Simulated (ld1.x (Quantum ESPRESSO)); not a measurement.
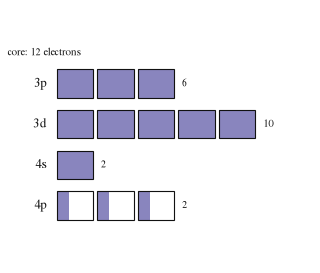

Fig. 1: The valence shells of the reference configuration: a box for each of the 2l + 1 orbitals, shaded by the share of the shell that is filled, with the electron count at the right. The shells are those of the unaltered input.

**Pseudopotential generation, with input and output: Ge**

Germanium (Ge, Z = 32), core [Ne] 3s2, reference valence 3p6 3d10 4s2 4p2, valence charge 20. (This line and the method describe the unaltered input from which the odd one was made.) Level asked for: ultrasoft potential, PBEsol, scalar-relativistic, made with ld1.x (Quantum ESPRESSO) 7.5.

**What the run reported**

- outcome: ended with an error
- hardware: 1 CPU thread, shared host
- wall time: 1.1 s

**What went wrong**

One thing in this input was made wrong on purpose: radius of 4S set to 0.05 bohr. The generator stopped with the message “compute_q_3bess: problem with the q_i coefficients”. In words: no Bessel wave vectors were found that match the logarithmic derivative at the chosen radius.

**The input**
```
 &input
   title='Ge', zed=32., rel=1, dft='PBESOL', iswitch=3,
   config='[Ar] 3d10 4s2 4p2',
   nld=3, rlderiv=2.25, eminld=-10.0, emaxld=5.0, deld=0.04
 /
 &inputp
   pseudotype=3, tm=.true., lloc=-1, rcloc=2.05,
   nlcc=.false.,
   which_augfun='PSQ', rmatch_augfun_nc=.true.,
   file_pseudopw='Ge.UPF', file_wfcaegen='ae.wfc', file_wfcncgen='nc.wfc', file_beta='beta', file_chi='chi', file_wfcusgen='us.wfc'
 /
6
4S  1  0   2.00   0.00  0.05  0.05  0.0
4S  1  0   0.00   0.20  1.95  2.05  0.0
3P  2  1   6.00   0.00  0.90  1.20  0.0
4P  3  1   2.00   0.00  0.90  1.20  0.0
3D  3  2  10.00   0.00  1.25  1.45  0.0
3D  3  2   0.00  -0.40  1.25  1.45  0.0
 &test
   configts(1)='3p6 3d10 4s2 4p2'
 /
```

Command:
```bash
ld1.x < Ge.in > Ge.out
```

**Output**
```
     Program LD1 v.7.5
     --------------------------- All-electron run ----------------------------

     Ge
     scalar relativistic calculation

     atomic number is 32.00
     dft =PBESOL   lsd =0 sic =0 latt =0  beta=0.20 tr2=1.0E-14
     Exchange-correlation= PBESOL
                           (   1   4  10   8   0   0   0)
     mesh =1207 r(mesh) = 100.41023 a.u. xmin = -7.00 dx = 0.01250
     1 Ry =  13.60569312 eV, c = 137.03599908

     n l     nl                  e(Ry)          e(Ha)          e(eV)
     1 0     1S 1( 2.00)      -804.9585      -402.4792    -10952.0180
     2 0     2S 1( 2.00)      -100.7399       -50.3699     -1370.6359
     2 1     2P 1( 6.00)       -88.0571       -44.0285     -1198.0777
     3 0     3S 1( 2.00)       -12.3563        -6.1782      -168.1161
     3 1     3P 1( 6.00)        -8.4836        -4.2418      -115.4256
     3 2     3D 1(10.00)        -2.1544        -1.0772       -29.3123
     4 0     4S 1( 2.00)        -0.8631        -0.4316       -11.7433
     4 1     4P 1( 2.00)        -0.2864        -0.1432        -3.8968

     final scf error:  9.8E-15 reached in  36 iterations

     Etot =   -4194.589934 Ry,   -2097.294967 Ha,  -57070.303424 eV

     Ekin =    4270.140783 Ry,    2135.070392 Ha,   58098.225088 eV
     Encl =  -10112.824798 Ry,   -5056.412399 Ha, -137591.990814 eV
     Eh   =    1803.960466 Ry,     901.980233 Ha,   24544.132508 eV
     Exc  =    -155.866385 Ry,     -77.933193 Ha,   -2120.670205 eV

     normalization and overlap integrals

     s(1S/1S) =  1.000000  <r> =   0.0470  <r2> =    0.0030  r(max) =   0.0309
     s(2S/2S) =  1.000000  <r> =   0.2102  <r2> =    0.0521  r(max) =   0.1754
     s(2P/2P) =  1.000000  <r> =   0.1838  <r2> =    0.0414  r(max) =   0.1418
     s(3S/3S) =  1.000000  <r> =   0.6247  <r2> =    0.4503  r(max) =   0.5402
     s(3P/3P) =  1.000000  <r> =   0.6474  <r2> =    0.4936  r(max) =   0.5402
     s(3D/3D) =  1.000000  <r> =   0.7368  <r2> =    0.6976  r(max) =   0.5012
     s(4S/4S) =  1.000000  <r> =   2.1153  <r2> =    5.1783  r(max) =   1.7494
     s(4P/4P) =  1.000000  <r> =   2.8834  <r2> =    9.9356  r(max) =   2.2184

     ------------------------ End of All-electron run ------------------------

     --------------------- Generating US pseudopotential ---------------------

      Generating local potential from pseudized AE potential:
      Matching radius rcloc =   2.0500

      Local pseudo, rcloc= 2.032 Estimated cut-off energy=     5.91 Ry

      Wfc   4S  rcut= 0.050  Using Troullier-Martins method
      Wfc-us  4S rcutus= 2.032  Estimated cut-off energy=    13.76 Ry
      Wfc-us  3P rcutus= 1.202  Estimated cut-off energy=    59.52 Ry
      Wfc-us  4P rcutus= 1.202  Estimated cut-off energy=   113.00 Ry
      Wfc-us  3D rcutus= 1.432  Estimated cut-off energy=    58.25 Ry
      Wfc-us  3D rcutus= 1.432  Estimated cut-off energy=   101.97 Ry

     Message from routine find_qi:
     qmax not found

 %%%%%%%%%%%%%%%%%%%%%%%%%%%%%%%%%%%%%%%%%%%%%%%%%%%%%%%%%%%%%%%%%%%%%%%%%%%%%%
     Error in routine compute_q_3bess (1):
     problem with the q_i coefficients
 %%%%%%%%%%%%%%%%%%%%%%%%%%%%%%%%%%%%%%%%%%%%%%%%%%%%%%%%%%%%%%%%%%%%%%%%%%%%%%

     stopping ...
```
